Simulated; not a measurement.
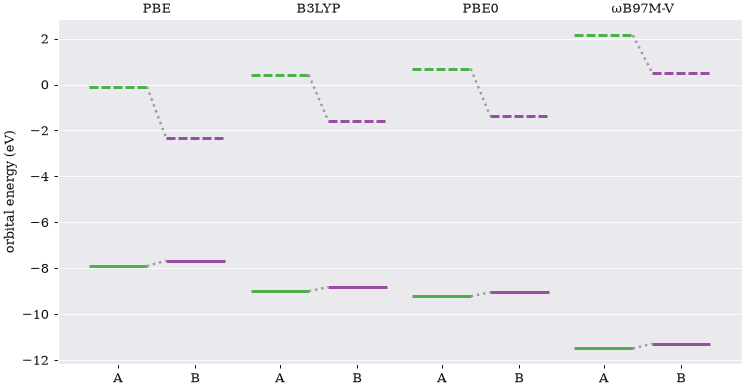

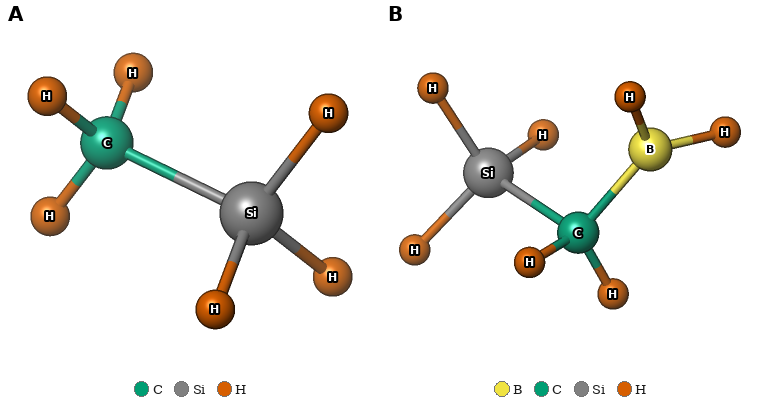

One change: A, CH₆Si (SMILES C[SiH3]), becomes B, CH₇BSi (SMILES BC[SiH3]). H on C is replaced by BH₂. HOMO (solid) and LUMO (dashed) computed in def2-TZVPP at PBE0-D4/def2-TZVP geometries, both minima by their frequencies, gas phase. Empty levels above zero depend strongly on the basis.

> What does the change do to HOMO and LUMO?

PBE: the HOMO rises by 0.24 eV, the LUMO falls by 2.26 eV, and the separation goes from 7.82 to 5.32 eV. B3LYP: the HOMO rises by 0.18 eV, the LUMO falls by 2.01 eV, and the separation goes from 9.42 to 7.24 eV. PBE0: the HOMO rises by 0.18 eV, the LUMO falls by 2.06 eV, and the separation goes from 9.92 to 7.68 eV. ωB97M-V: the HOMO rises by 0.20 eV, the LUMO falls by 1.63 eV, and the separation goes from 13.64 to 11.81 eV.

> Do the functionals agree on the effect?

They agree on the direction for both levels; the HOMO shift lies between 0.18 and 0.24 eV and the LUMO shift between −2.26 and −1.63 eV, while the separations themselves differ by up to 6.5 eV between functionals.
